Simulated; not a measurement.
# LiSc3 (built on the sites of a database entry of LiAl3), mode at q = (-0.5, -0.5, -0.5) of 127.3i cm⁻¹, pattern of space group no. 167: energy from the parent against largest atomic shift, fitted and tested on a withheld row

System: LiSc3 (built on the sites of a database entry of LiAl3), mode at q = (-0.5, -0.5, -0.5) of 127.3i cm⁻¹, pattern of space group no. 167, 2 Li and 6 Sc in the cell. Cell as run: a = 6.329, b = 6.329, c = 6.329 Å, angles 90.0, 60.0, 60.0°, 8 atoms. From the study “What LiSc3 (built on the sites of a database entry of LiAl3) distorts into”.

Method: DFT PBEsol, scalar-relativistic, plane waves, PAW. Settings shared by all rows: cutoff 420 eV, Methfessel-Paxton occupations, smearing width 0.2 eV. Each path keeps the symmetry of its pattern, so a lower phase may lie along a pattern not tried. The starting cell was built on a prototype and not taken from a measurement, so the phase need not exist.

Computed values, one withheld:

```
largest atomic shift (Å)  energy from the parent (meV/atom)
                       0                               0.00
                    0.04                              -1.70
                    0.08                              -6.52
                    0.14                             -18.03
                    0.22                             -37.24
                    0.32                                  ?
                    0.45                             -81.24
                     0.6                             -66.33
```

Q: Choose a law, fit it, and give the withheld energy from the parent (largest atomic shift = 0.32 Å).

**Law.** Measured from the parent, where it is zero, the energy is expanded in even powers of the amplitude, as for a mode whose two signs are alike. In symbols, E = c2 u² + c4 u⁴ + c6 u⁶, with energy from the parent in meV/atom.

**Fit.** Least squares on 6 rows gives c2 = -936.767, c4 = 3360.7 and c6 = -3528.97.

```
largest atomic shift (Å)  computed      fit  computed − fit
                    0.04     -1.70   -1.490          -0.210
                    0.08     -6.52   -5.859          -0.661
                    0.14    -18.03  -17.096          -0.934
                    0.22    -37.24  -37.867           0.627
                    0.45    -81.24  -81.189          -0.051
                     0.6    -66.33  -66.337           0.007
```

The quadratic term is negative, so the parent is unstable along this mode; the fit's minimum lies at u = 0.455 Å, 81.2 meV/atom down.

**Prediction.** At largest atomic shift = 0.32 Å the law predicts -64.475 meV/atom. The computed value is -61.39 meV/atom, 3.085 above the prediction (4.8 % of it). The row lies between fitted rows, so this is an interpolation. The miss is 5.7 times the rms residual of the fit, 0.540.

So the prediction fails: the law follows the fitted rows but not this one.

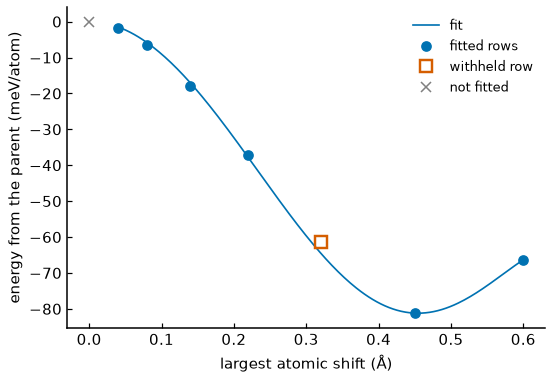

The rows, the fitted law and the withheld row.

Wall times in the study that this comes from, which may hold more runs than are used here (PBEsol, LiSc3, cutoff 420 eV), all on 4 threads of Arm Neoverse V2, shared host:

| run | atoms | k-mesh | q-mesh | runs | wall time |
| --- | --- | --- | --- | --- | --- |
| SCF | 4 | 4×4×4 | – | 1 | 0.55 s |
| cell relaxation | 4 | 8×8×8 | – | 1 | 7.1 s |
| SCF | 4 | 8×8×8 | – | 1 | 1.1 s |
| cell relaxation | 4 | 10×10×10 | – | 1 | 2.8 s |
| cell relaxation | 4 | 12×12×12 | – | 1 | 7.5 s |
| DFPT phonons | 4 | 12×12×12 | – | 1 | 63 s |
| DFPT phonons | 4 | 12×12×12 | 4×4×4 | 1 | 28 min |
| SCF | 8 | 8×8×8 | – | 18 | 3 to 18 s each |
| cell relaxation | 8 | 8×8×8 | – | 2 | 13 to 51 s each |
| DFPT phonons | 8 | 8×8×8 | – | 1 | 8.7 min |

[Logs are printed without paths, hosts, clocks, repeated set-up lines and the standing remarks that a program may print on its own settings, such as how far it seeks lower states.]

[Hosts, paths, dates, database ids (printed as entryN), source tags and the programs' standing remarks are cut or masked in the printed files.]
